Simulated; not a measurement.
## Single-point calculation, with input and output: EuAg

The run: single-point calculation of EuAg (Pnma, 8 atoms in the cell). Method and program: DFT, PBE, plane waves, PAW, spin-polarised.

The structure was built on a prototype by a generator; it need not be a known phase.

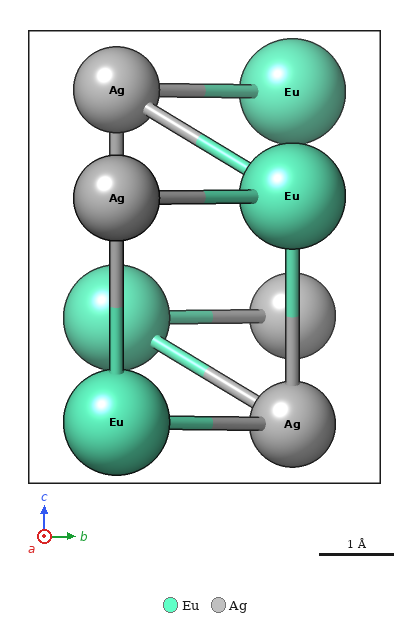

**Figure 1.** The structure (ball-and-stick view of the cell of the calculation, along the a axis). An atom can appear more than once, as a periodic image. Near neighbours in the periodic cell (some may lie outside the picture): Eu has 7 Ag at 3.26 to 3.31 Å; Ag has 2 Ag at 2.95 Å and 7 Eu at 3.26 to 3.31 Å.

## Summary

```csv
quantity,value
outcome,converged
space group (tolerance 0.01 Å),Pnma (62)
electrons treated,144
free energy,−65430.7481 eV
Fermi energy,11.670 eV
gap on the k-point mesh,none (metallic)
net moment of the cell,28.75 μB
integrated absolute moment,28.82 μB
pressure,0.01 GPa
largest force (length of the vector),0.001 eV/Å
hardware,"8 threads of Arm Neoverse V2, 24 GiB of memory available, shared host"
wall time,28 s (CPU time 3.5 min)
peak memory,1.8 GiB
```

## Notes

Settings chosen away from the usual ones: basis.ecutwfc set to 350 eV (from 420); scf.lower_state_search set to light (from off). These settings are looser than, or depart from, a standard set-up, so the numbers are not reference values for this system. Warnings of the run: the cutoff is below the recommended one.

## Input
```yaml
crystal:
  lattice:
    - [7.8620104432, 0.0, 0.0]
    - [0.0, 4.8059119007, 0.0]
    - [0.0, 0.0, 6.1790333043]
  atoms:
    - { symbol: Eu, position: [0.820781318, 0.25, 0.1346403004], spin: 7.53 }
    - { symbol: Eu, position: [0.320781318, 0.25, 0.3653596996], spin: 7.53 }
    - { symbol: Eu, position: [0.179218682, 0.75, 0.8653596996], spin: 7.53 }
    - { symbol: Eu, position: [0.679218682, 0.75, 0.6346403004], spin: 7.53 }
    - { symbol: Ag, position: [-0.0373112569, 0.25, 0.6302618888] }
    - { symbol: Ag, position: [0.4626887431, 0.25, 0.8697381112] }
    - { symbol: Ag, position: [1.0373112569, 0.75, 0.3697381112] }
    - { symbol: Ag, position: [0.5373112569, 0.75, 0.1302618888] }
basis:
  ecutwfc: "350 eV"
kpoints:
  mp_grid: { grid: [4, 6, 6] }
hamiltonian:
  xc: pbe
scf:
  occupations: { method: gaussian, width: 0.05 }
  lower_state_search: light
output:
  forces: true
  eigenvalues: true
  stress: true
magnetization:
  spin_polarized: true
```

Launched with:
```bash
dft run input.yaml --threads 8 --pin off --max-ram 14336MiB --backend cpu --events-out ev --progress --plain --runs-dir out
```

## What the program printed
```
Warning: basis.ecutwfc = 350 eV is below the records' recommended 420 eV, and the density's cutoff is lower with it unless basis.ecutrho_ratio is high enough to keep the records' density cutoff: compare with a run at a higher cutoff
Warning: where an SCF of this run starts from atoms to list the orders of its open shells, Eu (sites 0, 1, 2, 3, from 0) starts with 6.32 μB on its 4f shell and 0.68 μB on its 5d shell, in the place of the 7.53 μB that the deck gives it: its open shells can hold no more by Hund's first rule. To start from spheres of the given moment, type scf.initial_density.shell_occupations: []
Engine: dft, aarch64-unknown-linux-gnu
Pseudopotentials: kind: paw
Pseudopotential: Eu, paw, valence charge 17, recommended cutoff 420 eV (normal), Eu.paw
Pseudopotential: Ag, paw, valence charge 19, recommended cutoff 420 eV (normal), Ag.paw
Functional definition: PBE
  parameter kappa = 0.804
  parameter beta = 0.06672455060314922
  exchange = pbe_x(kappa = kappa, mu = beta*pi^2/3)
  correlation = pbe_c(beta = beta)
Crystal: 8 atoms, lattice volume = 233.469 Å³
Basis set: ecut = 350 eV, 3463 PW (Γ), exchange–correlation on 96×60×80 points (8 copies of the dense FFT grid, shifted against one another)
Bands: 105, of which v1, the nominal top of the filled ones, is band 72 counted from 1 (71 counted from 0)
Symmetry: 8 space group operations
Space group: Pnma (ITA 62), of the structure as read, at distance tolerance 6.2e-5 Å
Magnetic group: BNS 62.441 (UNI 539), of the structure as read, at distance tolerance 6.2e-5 Å
k-points: 48 of 144
Non-local potential: Eu, projectors of the file, l = 0: 3, l = 1: 2, l = 2: 2, l = 3: 3
Non-local potential: Ag, projectors of the file, l = 0: 3, l = 1: 2, l = 2: 2, l = 3: 1
PAW form: soft (Blöchl's): semilocal exchange-correlation on the pseudo side does not see the compensation charge
PAW one-centre angular grid: Eu, 590 points (default); XC on 64 Gauss nodes
PAW one-centre angular grid: Ag, 590 points (default); XC on 64 Gauss nodes
Initial density: superposition of atomic densities (chi_scale 0.1, normalization cell)
Starting moments: Σ|m| = 30.12 μB on 4 of 8 sites
Initial wavefunctions: pseudopotential atomic-orbital guess
Functional: x = pbe(κ = 0.804, μ = 0.2195149727645171), c = pbe(β = 0.06672455060314922)
SCF iter   1: F=—  HF=-65428.404172 eV  |F-HF|=—  |Δ(HF+E_count)|=         —  Δρ=5.13e-2 (↑5.13e-2 ↓3.30e-2)  dr2=1.20e1  dr2_m=1.69e0  M=28.354 μB ∫|m|=28.537 μB  β_m=0.30  ethr=3.10e-3  ⟨swp⟩=4.2  Hψ=34155  notcnv=0  defer=105
Mixer restart at iter 1: flushing history
preconditioner: auto → Kerker (q_TF=auto, 2.517 Å⁻¹)  [metal: Δε(μ)=0.006 eV  Ē_g=9.687 eV  σ=0.050 eV  W_gap=0.06  n_scr=56 (ndim 8)  ℏωp=24.8 eV  f_vac=0.000  D(μ)=24.86/eV (n_scr^D=348)]
spin=Collinear: Kerker preconditioning applied to the charge; magnetization (m = ρ↑ − ρ↓) channel mixes plain (no charge-response kernel on spin).
SCF iter   2: F=—  HF=-65428.231421 eV  |F-HF|=—  |Δ(HF+E_count)|=   1.73e-1  Δρ=2.82e-2 (↑2.82e-2 ↓1.64e-2)  dr2=2.32e0  dr2_m=6.90e-1  M=28.301 μB ∫|m|=28.406 μB  β_m=0.42  ethr=3.10e-3  ⟨swp⟩=2.9  Hψ=18886  notcnv=0  defer=1096
SCF iter   3: F=—  HF=-65429.449870 eV  |F-HF|=—  |Δ(HF+E_count)|=    1.22e0  Δρ=1.53e-2 (↑1.53e-2 ↓6.07e-3)  dr2=4.09e-1  dr2_m=1.83e-1  M=28.403 μB ∫|m|=28.481 μB  β_m=0.71  ethr=1.61e-3  ⟨swp⟩=2.8  Hψ=18137  notcnv=0  defer=1122
SCF iter   4: F=—  HF=-65430.735263 eV  |F-HF|=—  |Δ(HF+E_count)|=    1.29e0  Δρ=3.00e-3 (↑3.00e-3 ↓2.99e-3)  dr2=7.68e-2  dr2_m=6.79e-3  M=28.667 μB ∫|m|=28.736 μB  β_m=0.75  ethr=2.84e-4  ⟨swp⟩=4.6  Hψ=24050  notcnv=0  defer=1163
SCF iter   5: F=—  HF=-65430.728621 eV  |F-HF|=—  |Δ(HF+E_count)|=   6.64e-3  Δρ=5.02e-3 (↑5.02e-3 ↓1.41e-3)  dr2=1.16e-1  dr2_m=9.06e-3  M=28.726 μB ∫|m|=28.798 μB  β_m=0.74  ethr=5.33e-5  ⟨swp⟩=2.9  Hψ=17473  notcnv=0  defer=1173
SCF iter   6: F=—  HF=-65430.755006 eV  |F-HF|=—  |Δ(HF+E_count)|=   2.64e-2  Δρ=9.48e-4 (↑9.48e-4 ↓9.41e-4)  dr2=1.38e-2  dr2_m=1.37e-5  M=28.756 μB ∫|m|=28.821 μB  β_m=0.87  ethr=5.33e-5  ⟨swp⟩=4.1  Hψ=19671  notcnv=0  defer=1172
SCF iter   7: F=—  HF=-65430.753702 eV  |F-HF|=—  |Δ(HF+E_count)|=   1.30e-3  Δρ=2.82e-4 (↑2.47e-4 ↓2.82e-4)  dr2=1.25e-3  dr2_m=6.79e-6  M=28.749 μB ∫|m|=28.812 μB  β_m=0.94  ethr=9.58e-6  ⟨swp⟩=2.3  Hψ=18809  notcnv=0  defer=1170
SCF iter   8: F=—  HF=-65430.753860 eV  |F-HF|=—  |Δ(HF+E_count)|=   1.58e-4  Δρ=9.76e-5 (↑8.62e-5 ↓9.76e-5)  dr2=1.28e-4  dr2_m=1.28e-6  M=28.747 μB ∫|m|=28.810 μB  β_m=0.97  ethr=8.70e-7  ⟨swp⟩=2.1  Hψ=16150  notcnv=0  defer=1170
SCF iter   9: F=—  HF=-65430.753899 eV  |F-HF|=—  |Δ(HF+E_count)|=   3.89e-5  Δρ=4.44e-5 (↑4.44e-5 ↓2.91e-5)  dr2=1.79e-5  dr2_m=1.09e-6  M=28.750 μB ∫|m|=28.813 μB  β_m=0.98  ethr=8.89e-8  ⟨swp⟩=2.0  Hψ=15461  notcnv=0  defer=1170
SCF iter  10: F=—  HF=-65430.748049 eV  |F-HF|=—  |Δ(HF+E_count)|=   5.85e-3  Δρ=1.46e-5 (↑1.46e-5 ↓1.18e-5)  dr2=1.52e-6  dr2_m=9.27e-8  M=28.752 μB ∫|m|=28.816 μB  β_m=0.99  ethr=1.25e-8  ⟨swp⟩=2.2  Hψ=16419  notcnv=0  defer=1170
SCF iter  11: F=—  HF=-65430.748050 eV  |F-HF|=—  |Δ(HF+E_count)|=   1.21e-6  Δρ=7.33e-6 (↑7.33e-6 ↓3.07e-6)  dr2=1.68e-7  dr2_m=3.25e-8  M=28.753 μB ∫|m|=28.816 μB  β_m=1.00  ethr=1.05e-9  ⟨swp⟩=2.0  Hψ=16188  notcnv=0  defer=1170
SCF iter  12: F=—  HF=-65430.748050 eV  |F-HF|=—  |Δ(HF+E_count)|=   2.07e-7  Δρ=1.68e-6 (↑1.68e-6 ↓1.09e-6)  dr2=1.22e-8  dr2_m=1.78e-9  M=28.753 μB ∫|m|=28.816 μB  β_m=1.00  ethr=1.17e-10  ⟨swp⟩=2.0  Hψ=16653  notcnv=0  defer=1170
SCF iter  13: F=-65430.748050 eV  HF=-65430.748050 eV  |F-HF|=2.87e-9  |Δ(HF+E_count)|=   9.87e-9  Δρ=1.34e-6 (↑1.34e-6 ↓4.04e-7)  dr2=4.93e-9  dr2_m=1.05e-9  M=28.753 μB ∫|m|=28.816 μB  ethr=8.45e-12  ⟨swp⟩=10.8  Hψ=45899  notcnv=0
SCF 1 converged in 13 iterations: F = -65430.748050 eV  dr2 = 4.93e-9
  greatest PAW one-centre occupation: 1.001 electrons in one spin orbital (limit 2), on the Ag atom at site 7 (counted from 0), in its partial waves of l = 0
```

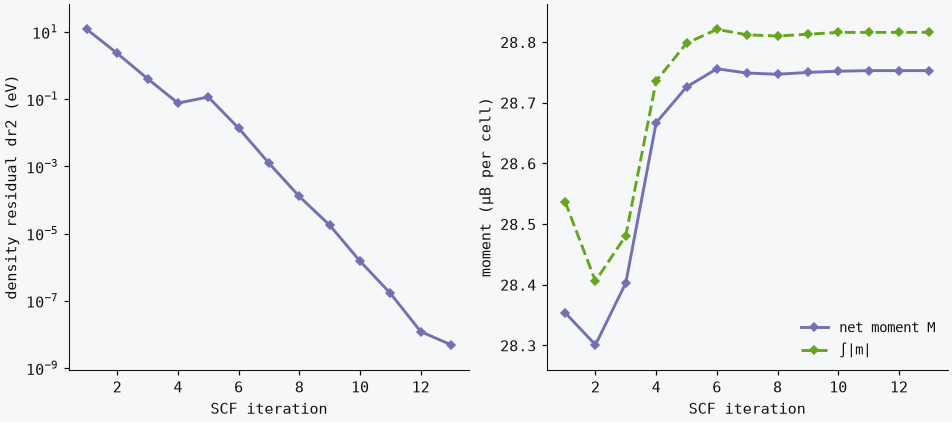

**Figure 2.** Convergence of the self-consistent field: density residual dr2 and magnetic moment against the SCF iteration. The residual falls almost steadily, with no more than small rises. The net moment goes from 28.4 to 28.8 μB per cell.

```
SCF converged after 13 iterations
Magnetization: 28.7531 μB (86.3766 up, 57.6234 down)
Absolute magnetization: 28.8201 μB (∫|ρ↑−ρ↓|, with the PAW one-centre terms)
Spin contamination: 0.0423 ħ² per cell (⟨S²⟩ above its minimum at these occupations)
Per-site moments (μB) at R_I (Å): [(6.848296881503585, 1.343339210521376), (6.84829688150359, 1.343339210521376), (6.848296881503584, 1.343339210521376), (6.848296881503589, 1.343339210521376), (0.011439465407214355, 1.2173854340232035), (0.011439465407215129, 1.2173854340232035), (0.011439465407214086, 1.2173854340232035), (0.01143946540721408, 1.2173854340232035)]
Free energy (F): -65430.748050 eV
Harris-Foulkes:  -65430.748050 eV  (|F-HF|=2.87e-9)
Internal energy: -65430.739504 eV  (E = F + TS)
E sigma→0 (E₀):  -65430.743777 eV
Entropy (-TS):   -0.008546 eV (-1.068 meV/atom)
Fermi energy:    11.669680 eV
--- Per-component energies (eV) ---
  E_band       = -1397.631415
  E_kinetic    = 3516.800480
  E_local      = -19984.509704  (includes V_loc(G=0)·N_el)
  E_nonlocal   = 2203.903942
  E_hartree    = 8574.443660
  E_xc         = -1450.109462
  E_vxc        = -1752.848170  (∫ρ·V_xc dr)
  E_paw        = -41155.062167  (= ΣΔE_a)
  E_vpaw       = -2529.873908  (= ΣTr[D̂ρ^β])
  E_aug_tail   = 0.002851  (compensation charges beyond the density's cutoff)
  E_ewald      = -17136.209104
  E_smearing   = -0.008546  (= −TS)
  E_closure    = -0.000000  (closes the sum)
  Σ components = -65430.748050   (vs F -65430.748050, Δ=0.00e0)
--- Forces (eV/Å), atoms counted from 1 ---
  atom   1  Eu    -0.00011905     0.00000000     0.00096087
  atom   2  Eu    -0.00011905     0.00000000    -0.00096087
  atom   3  Eu     0.00011905    -0.00000000    -0.00096087
  atom   4  Eu     0.00011905     0.00000000     0.00096087
  atom   5  Ag     0.00020407     0.00000000    -0.00130940
  atom   6  Ag     0.00020407     0.00000000     0.00130940
  atom   7  Ag    -0.00020407     0.00000000     0.00130940
  atom   8  Ag    -0.00020407     0.00000000    -0.00130940
  max |Σ_I F_I| component: 1.73e-18 eV/Å
--- Stress (GPa, compression-positive) ---
        0.019840       0.000000       0.000000
        0.000000      -0.005369       0.000000
        0.000000       0.000000       0.004397
  P = ⅓ Tr σ = 0.0063 GPa (0.063 kbar)
--- Band table (eV; the first three rows and the last of 96) ---
  k-point 0 ↑: bands = ["-80.6713", "-80.6713", "-80.6672", "-80.6672", "-44.1418", "-44.1418", "-44.1396", "-44.1393", "-44.1392", "-44.1391", "-44.1338", "-44.1335", "-44.1232", "-44.1232", "-44.0975", "-44.0975", "-29.7711", "-29.7603", "-29.7546", "-29.7526", "-8.6761", "-8.6329", "-8.6106", "-8.5864", "-8.5633", "-8.5437", "-8.5335", "-8.4871", "-8.4546", "-8.4531", "-8.4526", "-8.4500", "5.9294", "6.3677", "6.4194", "6.4963", "6.5147", "6.5344", "6.5380", "6.6325", "6.6762", "6.8067", "6.8074", "6.9774", "7.0172", "7.1373", "7.2341", "7.2908", "7.3083", "7.3195", "7.3501", "7.4061", "7.4515", "8.5545", "9.2560", "9.7086", "10.8269", "10.8548", "11.0803", "11.2780", "11.2821", "11.2953", "11.3053", "11.3071", "11.3085", "11.3274", "11.3337", "11.3437", "11.3501", "11.3576", "11.3586", "11.3639", "11.3677", "11.3703", "11.3733", "11.3760", "11.3814", "11.3921", "11.3987", "11.4053", "11.4059", "11.4060", "11.4097", "11.4217", "11.4327", "11.7018", "11.7129", "11.8079", "12.2518", "12.6235", "12.9811", "13.2826", "13.5722", "13.5839", "13.6272", "14.1056", "14.2006", "14.4584", "14.7845", "14.8650", "15.2870", "15.6306", "15.9751", "16.2644", "16.5826"]
  k-point 1 ↑: bands = ["-80.6713", "-80.6713", "-80.6672", "-80.6672", "-44.1418", "-44.1418", "-44.1396", "-44.1393", "-44.1392", "-44.1391", "-44.1338", "-44.1335", "-44.1232", "-44.1232", "-44.0975", "-44.0975", "-29.7701", "-29.7596", "-29.7560", "-29.7527", "-8.6778", "-8.6257", "-8.5914", "-8.5900", "-8.5801", "-8.5278", "-8.5210", "-8.4942", "-8.4723", "-8.4567", "-8.4554", "-8.4554", "6.0515", "6.3765", "6.4270", "6.4976", "6.5221", "6.5324", "6.5512", "6.6316", "6.6655", "6.8025", "6.8027", "6.9767", "7.0285", "7.1201", "7.2415", "7.2783", "7.3051", "7.3081", "7.3449", "7.4052", "7.4454", "8.4696", "9.4277", "9.6304", "10.4627", "10.8239", "11.2039", "11.2720", "11.2793", "11.2957", "11.2975", "11.3028", "11.3038", "11.3291", "11.3370", "11.3384", "11.3421", "11.3485", "11.3545", "11.3580", "11.3611", "11.3701", "11.3780", "11.3854", "11.3927", "11.3998", "11.4020", "11.4063", "11.4085", "11.4164", "11.4173", "11.4212", "11.4347", "11.4931", "11.7446", "12.2406", "12.3297", "12.5213", "13.0330", "13.1044", "13.5325", "13.5781", "13.6233", "14.1402", "14.3578", "14.6281", "14.7893", "14.9656", "15.0074", "15.6913", "15.9369", "15.9591", "16.5606"]
  k-point 2 ↑: bands = ["-80.6713", "-80.6713", "-80.6672", "-80.6672", "-44.1418", "-44.1418", "-44.1395", "-44.1394", "-44.1391", "-44.1391", "-44.1337", "-44.1335", "-44.1232", "-44.1232", "-44.0975", "-44.0975", "-29.7673", "-29.7594", "-29.7579", "-29.7538", "-8.6733", "-8.6249", "-8.5987", "-8.5625", "-8.5534", "-8.5131", "-8.5122", "-8.5115", "-8.4954", "-8.4766", "-8.4704", "-8.4634", "6.3055", "6.3945", "6.4488", "6.4946", "6.5323", "6.5457", "6.5807", "6.6405", "6.6882", "6.7864", "6.8051", "6.9784", "7.0703", "7.0748", "7.2305", "7.2590", "7.2663", "7.2949", "7.3904", "7.4064", "7.4304", "8.1154", "9.5331", "9.7475", "10.1741", "10.8139", "11.2630", "11.2663", "11.2734", "11.2912", "11.2912", "11.2922", "11.3061", "11.3224", "11.3275", "11.3299", "11.3319", "11.3387", "11.3470", "11.3528", "11.3652", "11.3743", "11.3761", "11.3834", "11.3875", "11.4057", "11.4105", "11.4166", "11.4176", "11.4180", "11.4222", "11.4318", "11.4391", "11.4656", "11.7496", "12.2933", "12.4825", "12.5816", "12.6456", "13.2209", "13.2444", "13.6017", "13.9267", "14.2183", "14.2643", "14.7561", "14.7887", "15.1700", "15.4392", "15.6216", "15.6552", "15.8118", "16.0687"]
  k-point 47 ↓: bands = ["-80.6740", "-80.6740", "-80.6740", "-80.6740", "-44.1498", "-44.1498", "-44.1498", "-44.1498", "-44.1418", "-44.1418", "-44.1418", "-44.1418", "-44.1125", "-44.1125", "-44.1125", "-44.1125", "-26.6616", "-26.6616", "-26.6616", "-26.6616", "-6.3683", "-6.3683", "-6.3683", "-6.3683", "-6.2073", "-6.2073", "-6.2073", "-6.2073", "-6.1226", "-6.1226", "-6.1226", "-6.1226", "6.5016", "6.5016", "6.5016", "6.5016", "6.6561", "6.6561", "6.6561", "6.6561", "6.9573", "6.9573", "6.9573", "6.9573", "7.2156", "7.2156", "7.2156", "7.2156", "7.3886", "7.3886", "7.3886", "7.3886", "9.3760", "9.3760", "9.3760", "9.3760", "11.2302", "11.2302", "11.2302", "11.2302", "13.2794", "13.2794", "13.2794", "13.2794", "13.6104", "13.6104", "13.6104", "13.6104", "15.7221", "15.7221", "15.7221", "15.7221", "15.8265", "15.8265", "15.8265", "15.8265", "15.9585", "15.9585", "15.9585", "15.9585", "15.9886", "15.9886", "15.9886", "15.9886", "16.0698", "16.0698", "16.0698", "16.0698", "16.1367", "16.1367", "16.1367", "16.1367", "16.1623", "16.1623", "16.1623", "16.1623", "16.2908", "16.2908", "16.2908", "16.2908", "17.0546", "17.0546", "17.0546", "17.0546", "17.7778"]
```
